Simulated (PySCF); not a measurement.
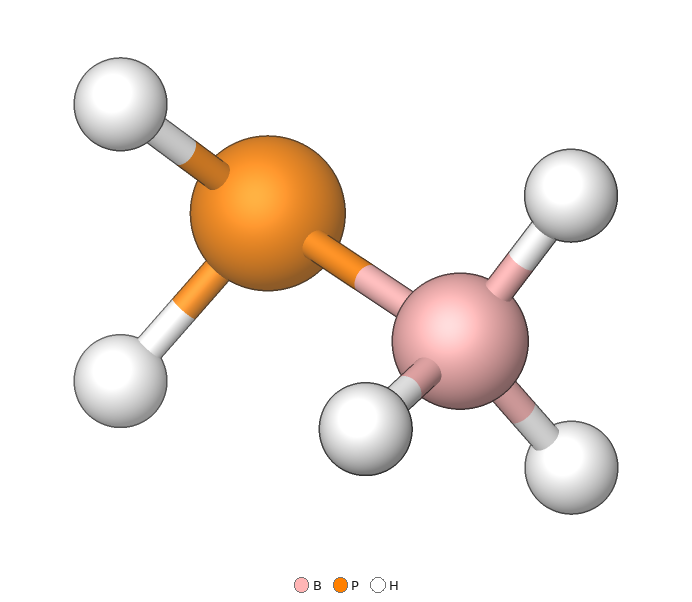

The species has charge −1 and is a spin singlet. The computed structure is the end point of a PBE0-D3(BJ)/def2-SVP optimisation. No frequency run is at hand to confirm it as a minimum.

Give the structural formula.

SMILES: [BH3-]P

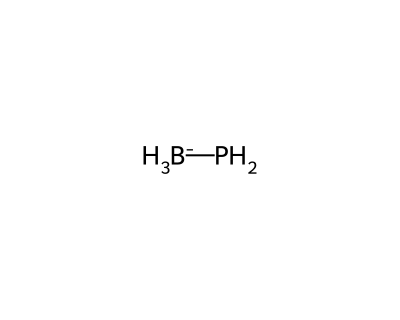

Run time: the PBE0-D3(BJ)/def2-SVP geometry optimisation behind this (7 atoms in its input) took 3.6 s of wall time on one thread (processor not recorded).
